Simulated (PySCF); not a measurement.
# C₃H₁₀BrNSi₂: what the fields show

Input

```
{"job": {"kind": "uv", "xc": "B3LYP", "basis": "def2-SVPD", "nstates": 8, "ntriplets": 3}, "charge": 0, "multiplicity": 1}
C      3.215020    -1.071436    -0.676776
N      2.052597    -1.393045    -0.350902
Si     0.928198    -0.711358     0.753120
Br     1.983185     0.829142     2.036053
Si    -0.811996     0.262358    -0.426535
C     -2.369226    -0.784417    -0.136434
C     -1.109584     2.035758     0.194707
H      3.731346    -1.640035    -1.444367
H      3.770099    -0.239405    -0.232357
H      0.718584    -1.797816     1.702945
H     -0.510521     0.306461    -1.869486
H     -2.228733    -1.807406    -0.473287
H     -3.215698    -0.375528    -0.679641
H     -2.643606    -0.818506     0.914776
H     -0.226002     2.656995     0.072131
H     -1.923359     2.511545    -0.346265
H     -1.367302     2.048722     1.251333
```

Launched as:

```sh
OMP_NUM_THREADS=1 python probes_run.py task.json out
```

Geometry: GFN2-xTB.

All numbers below come from B3LYP/def2-SVPD, SCF density, gas phase in PySCF.

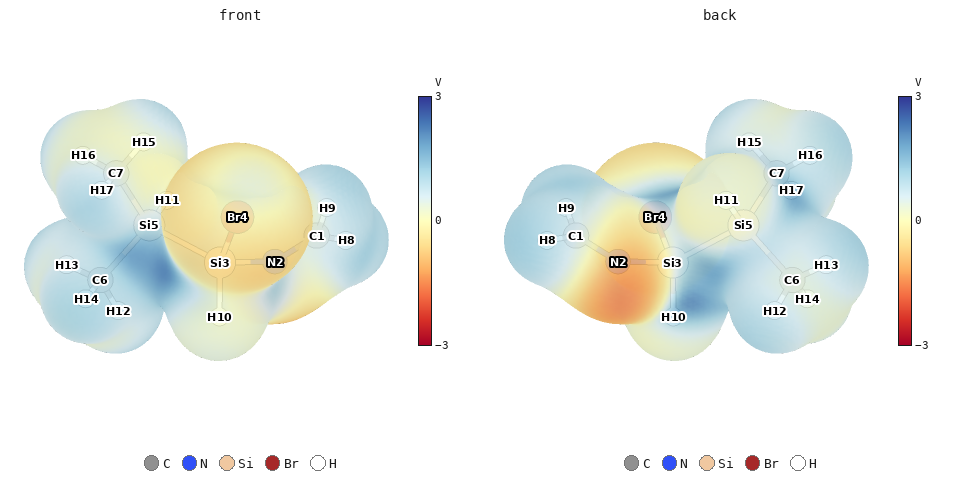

Figure 1. The molecular electrostatic potential painted on the density surface at 0.004 e/bohr³, seen from the front and from behind; the colour scale runs from red (negative) to blue (positive).

Q: Which sites attract a positive test charge, and which a negative one?

A: A positive charge is drawn to the negative regions and a negative charge to the positive ones. The most negative region (about −1.4 V) lies over N2, the most positive (about +2.0 V) over Si3. Br4 shows a σ-hole: about +0.3 V at the tip opposite its bond, against about −0.5 V on its flanks. N2 is a likely acceptor of a hydrogen bond.

Q: How polar is the molecule by this calculation?

A: Its dipole moment is 1.60 D.

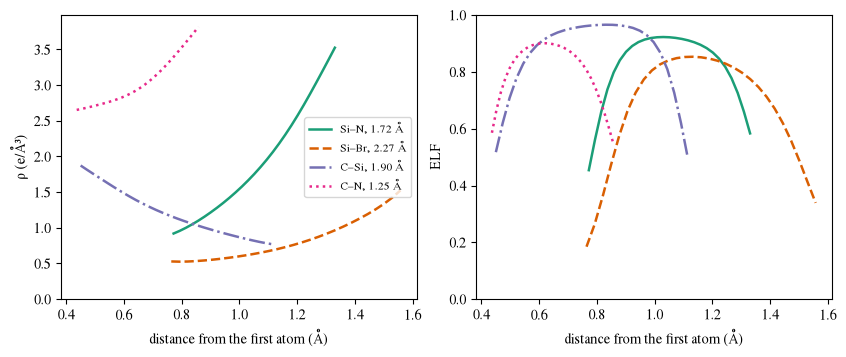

Figure 2. Total electron density and electron localisation function along straight lines between neighbouring atoms. The curves leave out the atomic cores.

Q: What can be read from the curves?

A: Si–N (1.72 Å): the density is about 1.1 e/Å³ at the midpoint; the ELF peaks at about 0.90 between the atoms: a polar covalent bond.
Si–Br (2.27 Å): the density is about 0.7 e/Å³ at the midpoint, with its minimum of 0.53 e/Å³ about 0.8 Å from Si; the ELF peaks at about 0.85 between the atoms; a polar covalent bond.
C–Si (1.90 Å): ρ is about 0.92 e/Å³ halfway; the ELF peaks at about 0.95 between the atoms: a shared electron pair.
C–N (1.25 Å): ρ at the midpoint is about 2.9 e/Å³; the ELF peaks at about 0.90 between the atoms: a short, multiple covalent bond.

Timing: the TDDFT B3LYP/def2-SVPD run behind this (17 atoms in its input) took 1.8 min of wall time on one thread of Intel Xeon at 2.7 GHz, with a peak memory of 0.95 GiB. The host was shared with other jobs, which can slow a run.
